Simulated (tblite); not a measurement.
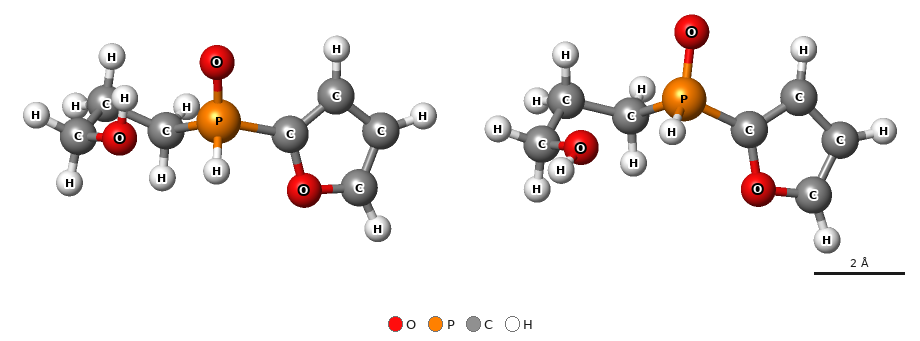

Two geometries of C₇H₁₁O₃P, drawn at one scale. One is the start of a relaxation, the other its converged end. The picture is a ball-and-stick view, seen from a free direction.

The calculation used GFN2-xTB geometry optimisation, gas phase in tblite. 

Which of the two is the end point?

The left one is the relaxed one. The largest move after the best rigid fit is that of an H atom, 1.73 Å. By element the largest moves are H 1.73 Å, O 1.00 Å, P 0.52 Å, C 0.35 Å. Among the contacts that change: O–P 2.839 → 2.535 Å, C–P 1.758 → 1.809 Å, O–P 1.513 → 1.467 Å, C–P 1.807 → 1.846 Å. Among the angles between lasting bonds that change: C–P–H 106.7° → 99.4°, O–P–C 109.1° → 114.9°, P–C–C 125.7° → 131.0°. Groups turn about C–O by about 105°, C–P by about 30°. Over 143 geometry steps the energy falls by 59.6 kJ/mol.
